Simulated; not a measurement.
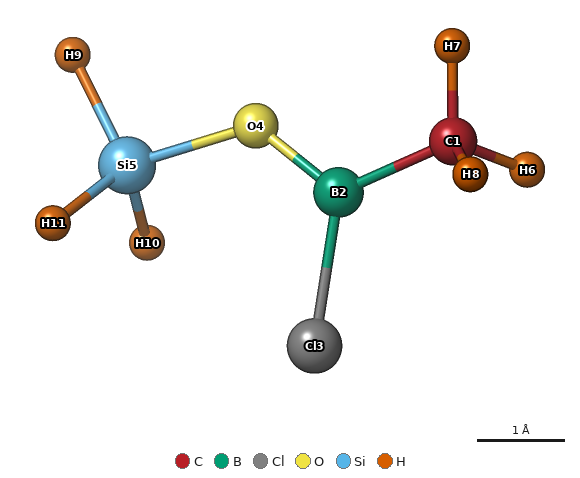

This is the input geometry for a relaxation of CH₆BClOSi. A ball-and-stick model, seen at a tilt.

The start comes from PBE-D4/def2-SVP.

These are results of RKS PBE0-D4/def2-TZVP, not measurements.

The input:
```yaml
crystal:
  periodic: [false, false, false]
  atoms:
    - {symbol: C, position_ang: [-0.749403, -1.006030, 1.686567]}
    - {symbol: B, position_ang: [0.000437, -0.554250, 0.385963]}
    - {symbol: Cl, position_ang: [1.222903, -1.651325, -0.365098]}
    - {symbol: O, position_ang: [-0.217398, 0.647277, -0.203798]}
    - {symbol: Si, position_ang: [0.505197, 1.316659, -1.601094]}
    - {symbol: H, position_ang: [-0.029872, -1.071180, 2.531133]}
    - {symbol: H, position_ang: [-1.555705, -0.302185, 1.969021]}
    - {symbol: H, position_ang: [-1.174243, -2.024474, 1.572618]}
    - {symbol: H, position_ang: [-0.139992, 2.658523, -1.766481]}
    - {symbol: H, position_ang: [1.982180, 1.474778, -1.392861]}
    - {symbol: H, position_ang: [0.221297, 0.455107, -2.795369]}
basis:
  gaussian: {orbitals: def2-TZVP}
hamiltonian: {xc: pbe0, dispersion: d4}
relax: {f_tol: 0.005, max_steps: 150}
```

**Where does the relaxation end?**

The largest move after the best rigid fit is that of H8, 0.14 Å. Largest moves by element: H 0.14 Å, Cl 0.08 Å, O 0.05 Å, B 0.03 Å, Si 0.03 Å, C 0.02 Å. Some distances before and after: O4–Si5 1.710 → 1.665 Å, Si5–H10 1.500 → 1.482 Å, C1–H6 1.111 → 1.094 Å, B2–Cl3 1.806 → 1.791 Å. Bond angles that change, for instance: B2–O4–Si5 129.4° → 132.3°. The energy falls by 1.30 kcal/mol in 12 accepted moves (13 points after the start). The largest force component goes from 0.61 to 0.003 eV/Å. The line search rejected the trial step at point 10 of the run, counted from 0. The forces were under the threshold at step 6 (counted from 0), but the run went on from there. The run took about 3 core-minutes on a shared host.

Step by step:

```tsv
step	E − E(0), kcal/mol	largest force component, eV/Å	note
0	0.00	0.6080	
1	-1.00	0.4688	
2	-1.24	0.1195	
3	-1.25	0.1467	
4	-1.27	0.0745	
5	-1.29	0.0162	
6	-1.29	0.0026	
7	-1.30	0.0229	
8	-1.30	0.0162	
9	-1.30	0.0072	
10	-1.30	0.0212	rejected
11	-1.30	0.0071	
12	-1.30	0.0050	
13	-1.30	0.0030
```

Final geometry:

```xyz
11

C    -0.7402   -0.9880    1.6727
B     0.0292   -0.5545    0.3903
Cl    1.2656   -1.6537   -0.2948
O    -0.1905    0.6153   -0.2327
Si    0.4842    1.3054   -1.5890
H    -0.0395   -1.1712    2.4930
H    -1.4668   -0.2389    1.9893
H    -1.2585   -1.9368    1.5043
H    -0.1931    2.6119   -1.7513
H     1.9391    1.5041   -1.3884
H     0.2360    0.4493   -2.7729
```

The end point in the same view:

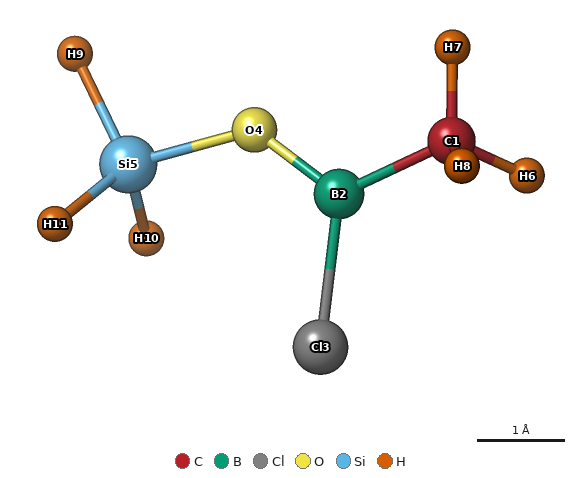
